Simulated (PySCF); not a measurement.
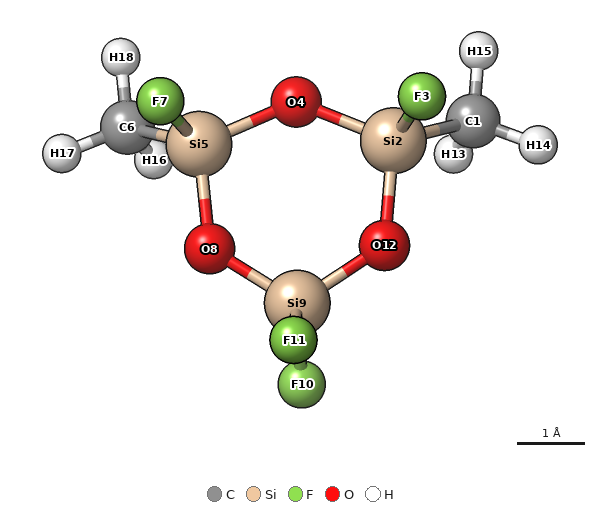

Figure 1. The structure as given in the input (ball-and-stick view, seen at a tilt; atoms are numbered from 1 in the order of the input). Bond lengths as drawn: C–H 1.08 to 1.09 Å, C–Si 1.87 Å, F–Si 1.58 to 1.60 Å and O–Si 1.60 to 1.63 Å.

# NMR shielding calculation of C2H6F4O3Si3

- system: C2H6F4O3Si3, SMILES C[Si@]1(F)O[Si](F)(F)O[Si@@](C)(F)O1
- method: GIAO KT2/pcSseg-1 NMR shielding, non-relativistic, IEF-PCM chloroform (PySCF 2.14.0)

The geometry comes from this level: GFN2-xTB. Figures and captions count atoms from 1; the log counts them from 0 in places.

The input:
```
{"job": {"xc": "KT2", "basis": "pcSseg-1", "solvent": "chloroform", "kind": "nmr", "pop": false}, "charge": 0, "multiplicity": 1}
C     -2.545824    -1.350133    -0.313918
Si    -1.499653    -0.057981     0.551046
F     -2.098073     0.430852     1.953198
O     -0.007338    -0.605890     0.864706
Si     1.443076     0.092945     0.681086
C      2.686765    -1.083028    -0.082321
F      1.862309     0.633605     2.128502
O      1.265549     1.432961    -0.226278
Si    -0.079405     2.150195    -0.705432
F     -0.016353     2.298375    -2.281112
F     -0.182245     3.596178    -0.077504
O     -1.380881     1.296792    -0.343989
H     -2.139151    -1.632843    -1.279796
H     -3.550502    -0.973679    -0.473446
H     -2.620930    -2.245520     0.293313
H      2.398425    -1.399802    -1.079712
H      3.658980    -0.607302    -0.152883
H      2.796492    -1.969406     0.532881
```

The first line tells a small driver script what to run in PySCF; the rest is the geometry in Å.

Hardware: 1 CPU thread, shared host.

Launched with:
```bash
OMP_NUM_THREADS=1 python <driver script> task.json out
```

The program's output:
```
coarse grid: 18368 points
cycle   1  E = -1590.2128968661  dE =  2.075e+00  |g| = 1.886e+00  |ddm| = 4.345e+00
cycle   2  E = -1589.0588725692  dE =  1.154e+00  |g| = 3.191e+00  |ddm| = 3.176e+00
cycle   3  E = -1590.7994816773  dE = -1.741e+00  |g| = 1.996e-01  |ddm| = 2.214e+00
cycle   4  E = -1590.8054331331  dE = -5.951e-03  |g| = 1.223e-01  |ddm| = 2.438e-01
cycle   5  E = -1590.8086207103  dE = -3.188e-03  |g| = 2.521e-02  |ddm| = 8.842e-02
cycle   6  E = -1590.8087129870  dE = -9.228e-05  |g| = 1.017e-02  |ddm| = 2.054e-02
cycle   7  E = -1590.8087303530  dE = -1.737e-05  |g| = 2.694e-03  |ddm| = 7.270e-03
cycle   8  E = -1590.8087313250  dE = -9.720e-07  |g| = 1.316e-03  |ddm| = 2.313e-03
final grid: 170472 points
cycle   9  E = -1591.1657416258  dE = -2.609e-04  |g| = 5.470e-02  |ddm| = 5.374e-02
cycle  10  E = -1591.1645415398  dE =  1.200e-03  |g| = 1.018e-01  |ddm| = 8.889e-02
cycle  11  E = -1591.1661640674  dE = -1.623e-03  |g| = 6.546e-03  |ddm| = 6.283e-02
cycle  12  E = -1591.1661696387  dE = -5.571e-06  |g| = 2.370e-03  |ddm| = 5.674e-03
cycle  13  E = -1591.1661707748  dE = -1.136e-06  |g| = 2.649e-04  |ddm| = 1.657e-03
cycle  14  E = -1591.1661707851  dE = -1.028e-08  |g| = 1.309e-04  |ddm| = 2.619e-04
cycle  15  E = -1591.1661707879  dE = -2.779e-09  |g| = 3.446e-05  |ddm| = 8.857e-05
cycle  16  E = -1591.1661707881  dE = -2.105e-10  |g| = 1.171e-05  |ddm| = 3.053e-05
```

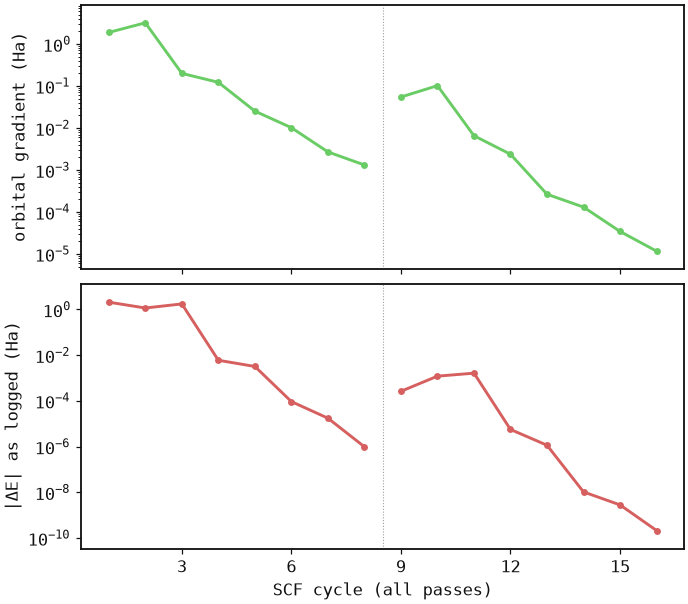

Figure 2. Convergence of the self-consistent field: orbital gradient and size of the energy change against the SCF cycle. The dotted line marks the change from a coarse to the final integration grid. The first 8 cycles use a coarse grid, the final grid takes over at cycle 9, and the field converges after 16 cycles in all.

```
converged SCF energy = -1591.1661707881

GIAO shielding tensors (ppm)
atom      isotropic    diamagn.    paramagn.     s11        s22        s33       span
  0 C      190.235     257.331     -67.095    183.718    186.328    200.660     16.942
  1 Si     403.926     887.309    -483.383    367.852    381.535    462.390     94.538
  2 F      293.219     470.130    -176.911    244.559    259.985    375.114    130.555
  3 O      208.863     407.128    -198.266    163.247    204.523    258.818     95.570
  4 Si     403.919     887.309    -483.391    367.838    381.487    462.430     94.592
  5 C      190.232     257.333     -67.101    183.712    186.324    200.658     16.946
  6 F      293.207     470.130    -176.923    244.550    259.967    375.104    130.554
  7 O      227.843     404.119    -176.276    199.283    215.564    268.682     69.400
  8 Si     456.201     886.096    -429.895    452.973    454.275    461.355      8.381
  9 F      323.554     470.269    -146.714    280.353    284.271    406.039    125.686
 10 F      320.600     467.486    -146.886    277.273    280.451    404.077    126.804
 11 O      227.818     404.120    -176.302    199.252    215.536    268.666     69.414
 12 H       31.136      34.104      -2.968     26.333     29.544     37.530     11.197
 13 H       31.190      28.060       3.130     26.297     28.204     39.069     12.772
 14 H       31.200      30.141       1.058     26.401     28.311     38.886     12.485
 15 H       31.134      34.101      -2.967     26.331     29.542     37.528     11.198
 16 H       31.190      28.055       3.136     26.298     28.198     39.075     12.777
 17 H       31.197      30.149       1.048     26.397     28.316     38.878     12.481
```

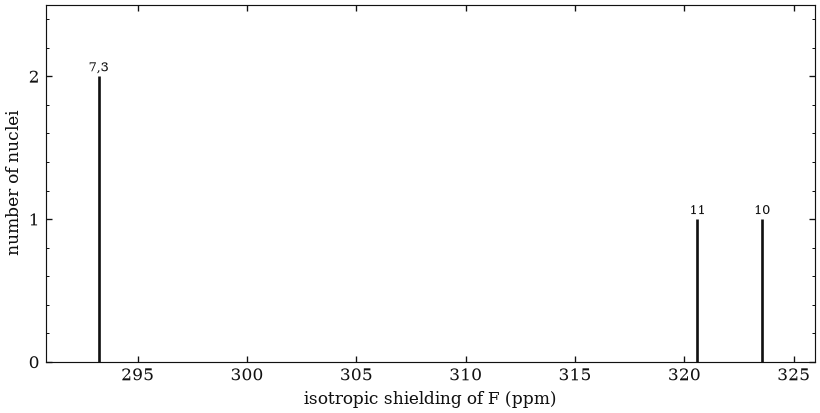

Figure 3. Isotropic shieldings of the fluorine nuclei in this fixed geometry, labelled by atom number; shielding grows to the right, so chemical shift grows to the left. The least shielded is F7 (293.2 ppm), the most shielded F10 (323.6 ppm).

Key numbers:

```tsv
quantity	value
outcome	converged
total energy	−1591.166171 hartree
HOMO	−8.47 eV
LUMO	−0.71 eV
dipole moment	4.77 D
isotropic shielding, C	190.2 ppm
isotropic shielding, Si	403.9 to 456.2 ppm
isotropic shielding, F	293.2 to 323.6 ppm
isotropic shielding, O	208.9 to 227.8 ppm
isotropic shielding, H	31.1 to 31.2 ppm
wall time	42 s
peak memory	1.1 GiB
```

Hardware: one thread of Arm Neoverse V1. The machine was shared with other jobs.
